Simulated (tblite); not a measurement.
**B3H9: geometry relaxation**

- system: B3H9
- method: GFN2-xTB geometry optimisation, gas phase (tblite 0.8.0)

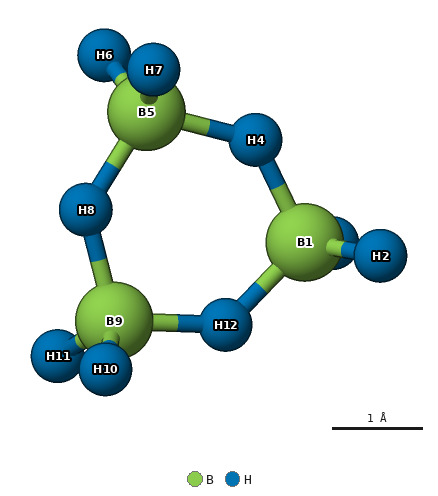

**Figure 1.** The structure as given in the input (ball-and-stick view, seen at a tilt; atoms are numbered from 1 in the order of the input).

**Input**
```
{"job": {"xc": "GFN2-xTB", "basis": "xTB", "kind": "relax"}, "charge": 0, "multiplicity": 1}
B      0.069200     0.913300    -1.001800
H      0.958400     1.669200    -1.076400
H     -0.775600     0.975600    -1.810900
H     -0.499300     1.094600     0.138600
B     -0.616300     0.308800     1.174900
H     -1.766300     0.102200     1.318900
H     -0.006400     0.798500     2.044300
H     -0.048400    -0.811000     0.891100
B      0.557600    -1.231000    -0.171300
H      1.669000    -1.425900     0.124100
H     -0.081400    -2.115500    -0.617600
H      0.540700    -0.279500    -1.039900
```

The first line tells a small driver script what to run in tblite; the rest is the geometry in Å.

Machine: 1 CPU thread, shared host.

Launch command:
```bash
OMP_NUM_THREADS=1 python <driver script> task.json out
```

**Output**
```
step      E/eV     max force
  0    -224.96049    0.258
  1    -224.96311    0.124
  2    -224.96424    0.064
  3    -224.96465    0.058
  4    -224.96490    0.037
  5    -224.96500    0.025
  6    -224.96507    0.021
  7    -224.96512    0.018
  8    -224.96514    0.009
  9    -224.96515    0.007
 10    -224.96515    0.005
 11    -224.96516    0.004
 12    -224.96516    0.003
 13    -224.96516    0.004
 14    -224.96516    0.004
```

**Trajectory as extended XYZ (Å, eV, eV/Å), 9 of the 12 frames kept, from step=0 to step=14**
```
12
Properties=species:S:1:pos:R:3:forces:R:3 step=0 energy=-224.96049
B     0.0692    0.9133   -1.0018   -0.1310   0.0100   0.0440
H     0.9584    1.6692   -1.0764    0.1300   0.0370   0.0130
H    -0.7756    0.9756   -1.8109   -0.0700  -0.0120  -0.0790
H    -0.4993    1.0946    0.1386    0.0060  -0.0990   0.1200
B    -0.6163    0.3088    1.1749   -0.0710   0.0330  -0.2150
H    -1.7663    0.1022    1.3189    0.0820   0.0120   0.0100
H    -0.0064    0.7985    2.0443    0.0260   0.0390   0.0970
H    -0.0484   -0.8110    0.8911   -0.0160  -0.0180  -0.0280
B     0.5576   -1.2310   -0.1713   -0.2530  -0.0010  -0.0500
H     1.6690   -1.4259    0.1241    0.1760  -0.0420   0.0270
H    -0.0814   -2.1155   -0.6176    0.0640   0.0650   0.0540
H     0.5407   -0.2795   -1.0399    0.0570  -0.0240   0.0080
12
Properties=species:S:1:pos:R:3:forces:R:3 step=1 energy=-224.96311
B     0.0673    0.9135   -1.0011   -0.0680   0.0340   0.0210
H     0.9602    1.6697   -1.0762    0.0680  -0.0060   0.0190
H    -0.7766    0.9754   -1.8120   -0.0600  -0.0100  -0.0620
H    -0.4992    1.0931    0.1404    0.0040  -0.0730   0.0900
B    -0.6173    0.3092    1.1718    0.0090   0.0550  -0.1110
H    -1.7651    0.1024    1.3191    0.0430   0.0050   0.0070
H    -0.0060    0.7991    2.0457   -0.0170   0.0030   0.0270
H    -0.0487   -0.8113    0.8906   -0.0210  -0.0150  -0.0240
B     0.5540   -1.2310   -0.1720   -0.0570   0.0260   0.0150
H     1.6715   -1.4265    0.1245    0.0410  -0.0190  -0.0070
H    -0.0805   -2.1145   -0.6169    0.0140   0.0090   0.0220
H     0.5415   -0.2798   -1.0398    0.0450  -0.0080   0.0030
12
Properties=species:S:1:pos:R:3:forces:R:3 step=3 energy=-224.96465
B     0.0641    0.9153   -1.0005   -0.0040   0.0220  -0.0240
H     0.9633    1.6690   -1.0751   -0.0070  -0.0390   0.0240
H    -0.7795    0.9749   -1.8149   -0.0210  -0.0020  -0.0100
H    -0.4989    1.0897    0.1446    0.0060  -0.0100   0.0110
B    -0.6167    0.3119    1.1668    0.0300   0.0180   0.0170
H    -1.7629    0.1027    1.3194    0.0200   0.0040  -0.0030
H    -0.0071    0.7991    2.0468   -0.0310  -0.0150  -0.0190
H    -0.0498   -0.8120    0.8894   -0.0200  -0.0030  -0.0120
B     0.5517   -1.2298   -0.1712    0.0510   0.0110   0.0260
H     1.6731   -1.4274    0.1241   -0.0370  -0.0010  -0.0190
H    -0.0798   -2.1141   -0.6157   -0.0050  -0.0060   0.0090
H     0.5438   -0.2800   -1.0397    0.0190   0.0220  -0.0020
12
Properties=species:S:1:pos:R:3:forces:R:3 step=5 energy=-224.96500
B     0.0627    0.9165   -1.0015   -0.0030  -0.0130  -0.0160
H     0.9640    1.6670   -1.0736   -0.0060  -0.0170   0.0150
H    -0.7814    0.9747   -1.8162   -0.0070   0.0030   0.0040
H    -0.4985    1.0883    0.1461    0.0080   0.0110  -0.0210
B    -0.6154    0.3132    1.1660    0.0010  -0.0170   0.0140
H    -1.7611    0.1030    1.3193    0.0070   0.0030  -0.0040
H    -0.0087    0.7985    2.0466   -0.0010   0.0030   0.0080
H    -0.0512   -0.8123    0.8885   -0.0110   0.0010  -0.0050
B     0.5527   -1.2290   -0.1700   -0.0020   0.0000  -0.0070
H     1.6724   -1.4278    0.1232    0.0040  -0.0030  -0.0020
H    -0.0796   -2.1140   -0.6147    0.0040   0.0090   0.0120
H     0.5454   -0.2788   -1.0397    0.0070   0.0200   0.0020
12
Properties=species:S:1:pos:R:3:forces:R:3 step=7 energy=-224.96512
B     0.0621    0.9162   -1.0028   -0.0050  -0.0130   0.0050
H     0.9638    1.6652   -1.0721    0.0030   0.0000   0.0030
H    -0.7826    0.9749   -1.8165   -0.0060   0.0030  -0.0020
H    -0.4978    1.0884    0.1454    0.0040   0.0040  -0.0100
B    -0.6148    0.3127    1.1665   -0.0020  -0.0060  -0.0060
H    -1.7602    0.1033    1.3190   -0.0080   0.0000  -0.0020
H    -0.0094    0.7985    2.0470    0.0090   0.0050   0.0150
H    -0.0524   -0.8124    0.8878   -0.0020  -0.0020  -0.0010
B     0.5531   -1.2286   -0.1700   -0.0100   0.0070  -0.0100
H     1.6723   -1.4281    0.1227    0.0140  -0.0020   0.0030
H    -0.0794   -2.1135   -0.6136    0.0000   0.0030   0.0030
H     0.5465   -0.2772   -1.0395    0.0040  -0.0010   0.0030
12
Properties=species:S:1:pos:R:3:forces:R:3 step=8 energy=-224.96514
B     0.0618    0.9158   -1.0030   -0.0030  -0.0060   0.0060
H     0.9638    1.6647   -1.0716    0.0010   0.0010   0.0010
H    -0.7830    0.9750   -1.8166   -0.0040   0.0020  -0.0020
H    -0.4975    1.0886    0.1450    0.0020   0.0000  -0.0030
B    -0.6147    0.3124    1.1666    0.0000   0.0020  -0.0040
H    -1.7601    0.1034    1.3189   -0.0070   0.0000  -0.0020
H    -0.0094    0.7986    2.0474    0.0050   0.0010   0.0080
H    -0.0527   -0.8125    0.8876    0.0010  -0.0020   0.0000
B     0.5530   -1.2284   -0.1702   -0.0010   0.0060  -0.0050
H     1.6725   -1.4282    0.1226    0.0060   0.0010   0.0020
H    -0.0794   -2.1133   -0.6133   -0.0030   0.0010   0.0000
H     0.5468   -0.2768   -1.0394    0.0030  -0.0060   0.0010
12
Properties=species:S:1:pos:R:3:forces:R:3 step=10 energy=-224.96515
B     0.0616    0.9155   -1.0029   -0.0010   0.0010   0.0010
H     0.9638    1.6645   -1.0715   -0.0020  -0.0020   0.0000
H    -0.7833    0.9751   -1.8166    0.0000   0.0000   0.0010
H    -0.4974    1.0886    0.1447    0.0000  -0.0010   0.0020
B    -0.6146    0.3124    1.1665   -0.0010   0.0040   0.0020
H    -1.7604    0.1035    1.3187   -0.0010   0.0020  -0.0030
H    -0.0092    0.7986    2.0478    0.0000  -0.0020   0.0000
H    -0.0528   -0.8126    0.8876    0.0010   0.0000   0.0000
B     0.5531   -1.2281   -0.1705    0.0040   0.0000   0.0000
H     1.6728   -1.4282    0.1227   -0.0010   0.0020   0.0000
H    -0.0795   -2.1132   -0.6132   -0.0010   0.0020  -0.0010
H     0.5471   -0.2769   -1.0394    0.0020  -0.0040  -0.0020
12
Properties=species:S:1:pos:R:3:forces:R:3 step=12 energy=-224.96516
B     0.0615    0.9153   -1.0028    0.0000  -0.0010  -0.0010
H     0.9637    1.6643   -1.0714   -0.0010  -0.0020   0.0000
H    -0.7835    0.9752   -1.8166    0.0010  -0.0010   0.0020
H    -0.4973    1.0886    0.1448    0.0000   0.0000   0.0020
B    -0.6147    0.3127    1.1666   -0.0010  -0.0010   0.0020
H    -1.7606    0.1036    1.3185    0.0020   0.0020  -0.0020
H    -0.0091    0.7985    2.0480   -0.0010  -0.0020  -0.0010
H    -0.0528   -0.8126    0.8875    0.0000   0.0020   0.0000
B     0.5533   -1.2280   -0.1706    0.0000  -0.0020   0.0020
H     1.6729   -1.4281    0.1227    0.0000   0.0010   0.0000
H    -0.0796   -2.1130   -0.6132    0.0000   0.0020   0.0000
H     0.5473   -0.2773   -1.0395    0.0000   0.0010  -0.0030
12
Properties=species:S:1:pos:R:3:forces:R:3 step=14 energy=-224.96516
B     0.0614    0.9152   -1.0028    0.0010  -0.0020   0.0010
H     0.9635    1.6640   -1.0713    0.0010   0.0000  -0.0010
H    -0.7836    0.9752   -1.8164   -0.0010  -0.0010   0.0010
H    -0.4973    1.0886    0.1449    0.0010   0.0000   0.0010
B    -0.6147    0.3128    1.1667    0.0010  -0.0030  -0.0020
H    -1.7606    0.1039    1.3181    0.0000   0.0020  -0.0010
H    -0.0090    0.7983    2.0481   -0.0010   0.0000   0.0010
H    -0.0528   -0.8125    0.8875    0.0000   0.0020   0.0000
B     0.5534   -1.2280   -0.1706   -0.0020   0.0010   0.0010
H     1.6730   -1.4279    0.1227    0.0010   0.0000   0.0000
H    -0.0797   -2.1127   -0.6132    0.0010   0.0000   0.0000
H     0.5475   -0.2775   -1.0398   -0.0010   0.0020  -0.0020
```

**Key numbers**

- outcome: converged
- total energy: −224.9652 eV
- peak memory: 0.17 GiB

Time and hardware: the GFN2-xTB geometry optimisation behind this (12 atoms in its input) took 0.06 s of wall time on one thread of Arm Neoverse V2. The machine was shared with other jobs, which can slow a run.
